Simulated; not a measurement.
# A vibronic line shape, S = 7.5

A model of a colour centre with displaced harmonic modes; the modes are chosen for illustration and stand for no material. The left panel shows one vibration and how strongly an electronic transition excites it, the right one the spectrum that follows at 77 K. The transition without any vibration lies at 4.062 eV (dashed).

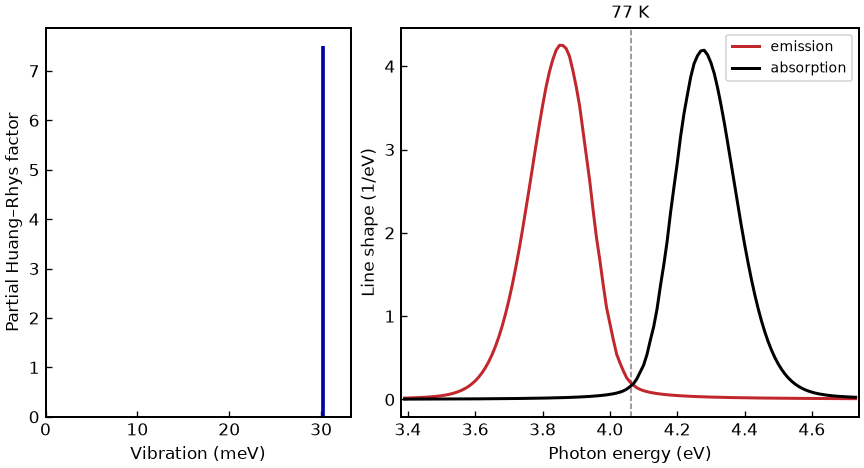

The Huang–Rhys factor is 7.50, the mean number of quanta that the transition leaves behind at low temperature, and the relaxation energy 0.23 eV. At absolute zero the zero-phonon line has a share exp(−7.50) = 0.00055 of the line shape, before the factor of the photon energy that emission and absorption add, so the spectrum is all sideband. Emission peaks at 3.850 eV and absorption at 4.280 eV, on either side of the zero-phonon line.

Values given without a source come from calculations.

The run (sum-sidebands (post-processing)) took 0.1 s on 1 thread of Arm Neoverse N1, shared host.
